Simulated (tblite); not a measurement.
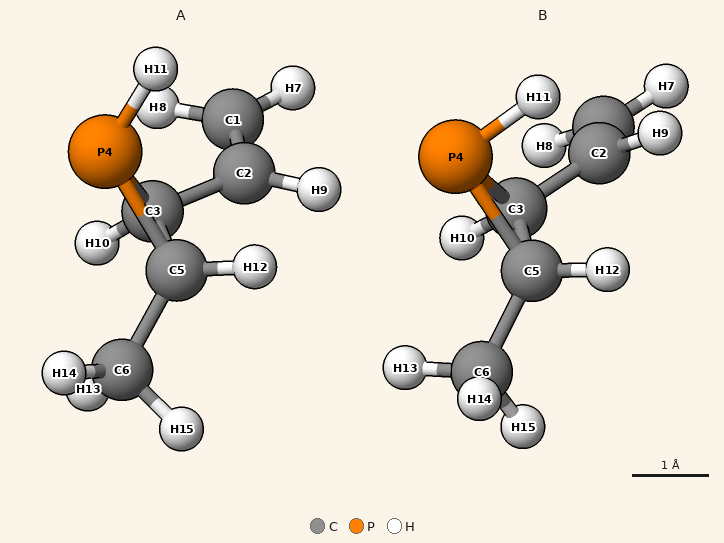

Two geometries of C$_{5}$H$_{9}$P, drawn at one scale. One is the start of a relaxation, the other its converged end. Style: ball-and-stick. Shown from a free direction.

Method: GFN2-xTB geometry optimisation, gas phase in tblite 0.8.0. 

Q: Which geometry has the lower energy?

A: Structure B is the relaxed one. H13 moves most after the best rigid fit: 0.90 Å. Largest moves by element: H 0.90 Å, C 0.29 Å, P 0.17 Å. Some distances before and after: C6–H15 1.129 → 1.090 Å, C3–P4 1.851 → 1.878 Å, C3–C5 1.530 → 1.504 Å, C3–H10 1.110 → 1.087 Å. Among the angles between lasting bonds that change: C3–P4–H11 121.6° → 94.5°, C5–P4–H11 118.4° → 94.4°, C2–C3–C5 111.7° → 120.8°. Groups turn about C5–C6 by about 50°, C2–C3 by about 30°. After 87 geometry steps the energy has fallen by 24.0 kcal/mol.
